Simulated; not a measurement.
# Zone-centre vibrations of AgF

AgF, cubic, space group F4̄3m (No. 216), with a = 5.467 Å. The modes were computed with PBE by linear response (a plane-wave cutoff of 420 eV and 12 × 12 × 12 k-points), at the computed lattice constants. Each line is drawn with a width of 6 cm⁻¹, chosen for the plot; the lines are those of transverse modes, and the longitudinal ones of polar modes lie higher.

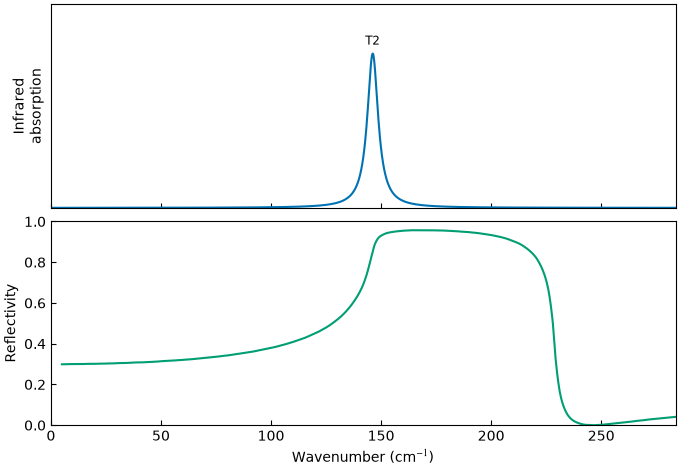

With two atoms in the primitive cell there are 3 optical modes. The two transverse ones lie at 146.2 cm⁻¹; the longitudinal one is lifted by its electric field. The vibrations raise the dielectric constant from 4.77 (electrons alone) to 11.66. By the Lyddane–Sachs–Teller relation the longitudinal partner of the single infrared mode then lies at 229 cm⁻¹. More than 80 % of the light is reflected from about 145 to 220 cm⁻¹: the reststrahlen band. The reflectivity treats each mode as an oscillator whose damping is assumed to be 2 % of its frequency.

The structure was drawn up for calculations; no measured crystal of this kind stands behind it.

The run (DFPT phonons, PBE, AgF, 2 atoms, k-mesh 12×12×12, cutoff 420 eV) took 50 s on 2 threads of Intel Xeon Platinum 8488C (Sapphire Rapids), shared host.
